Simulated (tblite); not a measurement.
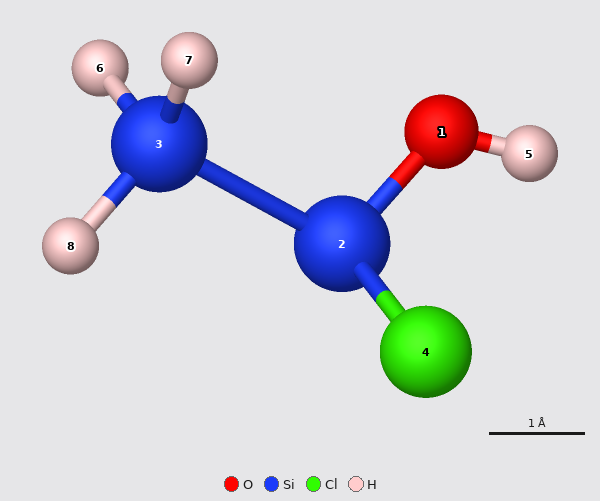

*The input geometry (ball-and-stick view, seen at a tilt; atoms are numbered from 1 in the order of the input).*

Si2H4ClO: polarizability calculation

- system: Si2H4ClO, multiplicity 2
- method: GFN2-xTB, U-SCC (tblite 0.8.0)

The geometry comes from this level: PBE0-D4/def2-TZVP.

The input (run.py):
```python
# GFN2-xTB finite-field polarizability
import json
import numpy as np
from tblite.interface import Calculator
from tblite.library import ffi
from tblite.interface import symbols_to_numbers

symbols = list(map(str, np.loadtxt("molecule.xyz", skiprows=2, usecols=0, dtype=str, ndmin=1)))
numbers = np.array(symbols_to_numbers(symbols))
positions = np.loadtxt("molecule.xyz", skiprows=2, usecols=(1, 2, 3), ndmin=2) / 0.529177210903

def dipole(field):
    tb = Calculator("GFN2-xTB", numbers, positions, charge=0, uhf=1)
    tb.set("verbosity", 0)
    tb.set("accuracy", 0.01)
    tb.add("spin-polarization", 1.0)
    tb.add("electric-field", ffi.new("double[3]", list(field)))
    return tb.singlepoint()

F = 0.001  # field step, atomic units
res = dipole([0.0, 0.0, 0.0])
alpha = np.array([(dipole(F * v).get('dipole') - dipole(-F * v).get('dipole')) / (2 * F) for v in np.eye(3)])
print(f"E = {res.get('energy'):.8f} Eh")
print("polarizability tensor (bohr^3)")
for row in alpha:
    print("".join(f"{v:12.4f}" for v in row))
w = np.linalg.eigvalsh((alpha + alpha.T) / 2)
print("principal values", np.round(w, 3), " isotropic %.3f" % w.mean())
out = {k: np.asarray(res.get(k)).tolist() for k in ("energy", "gradient", "charges", "dipole", "orbital-energies", "orbital-occupations")}
out.update(symbols=symbols, positions=(positions * 0.529177210903).tolist(), alpha=alpha.tolist())
json.dump(out, open("results.json", "w"))
```

File molecule.xyz:
```
8
start geometry
O     -0.248400     0.296900    -1.978500
Si    -0.430900    -0.734900    -0.709400
Si    -0.075200     0.491500     1.266600
Cl     0.993700    -2.242200    -0.847500
H     -0.083400    -0.074900    -2.848100
H     -1.107800     1.556400     1.353800
H      1.281600     1.100500     1.304000
H     -0.237400    -0.450400     2.403500
```

Hardware: 1 thread of Intel Xeon @ 2.70GHz, 189 GiB of memory available, shared host.

Command:
```bash
python run.py
```

Log:
```
E = -14.15108279 Eh
polarizability tensor (bohr^3)
     94.3974    -23.7375     -1.0315
    -23.7358    122.4783     27.0719
     -1.0311     27.0734    107.0172
principal values [ 74.19   99.559 150.144]  isotropic 107.964
```

Results in brief:

```json
{"quantity": "outcome", "value": "converged"}
{"quantity": "total energy", "value": "−14.151083 hartree"}
{"quantity": "basis functions", "value": "35"}
{"quantity": "largest force", "value": "0.726 eV/Å"}
{"quantity": "dipole moment", "value": "1.14 D"}
{"quantity": "peak memory", "value": "0.068 GiB"}
```

The tblite run behind this (8 atoms in its input) needed 0.33 s of wall time on one thread of Intel Xeon at 2.7 GHz. The machine was shared with other jobs.
